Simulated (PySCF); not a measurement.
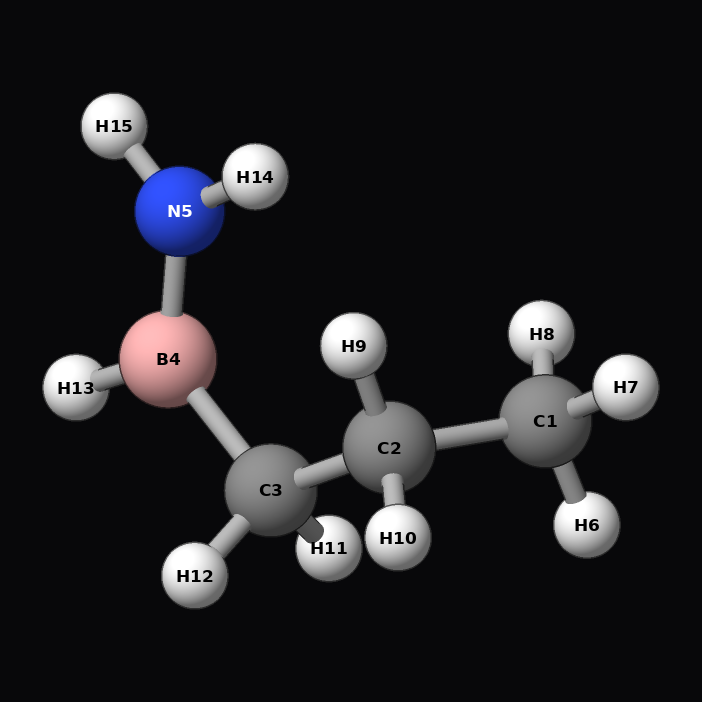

Geometry: an image of a reaction path computed with GFN2-xTB, not a minimum. Method: GIAO PBE0/pcSseg-1 NMR shielding, non-relativistic, gas phase (PySCF 2.14.0). Principal shieldings σ11 ≤ σ22 ≤ σ33, span Ω = σ33 − σ11, skew κ = 3(σiso − σ22)/Ω.

> Which C atom has the most anisotropic shielding?

C3, with a span of 49 ppm.

Give the shielding tensors of the C atoms.

```json
{"atom": "C1", "σ11": "150.5", "σ22": "165.2", "σ33": "186.7", "σiso": "167.5", "Ω": "36.2", "κ": "0.19"}
{"atom": "C2", "σ11": "160.7", "σ22": "169.8", "σ33": "176.5", "σiso": "169.0", "Ω": "15.8", "κ": "−0.16"}
{"atom": "C3", "σ11": "136.3", "σ22": "167.8", "σ33": "185.0", "σiso": "163.0", "Ω": "48.7", "κ": "−0.29"}
```

Shieldings and span in ppm.

The PBE0/pcSseg-1 NMR shielding run behind this (15 atoms in its input) took 30 s of wall time on one thread (processor not recorded).
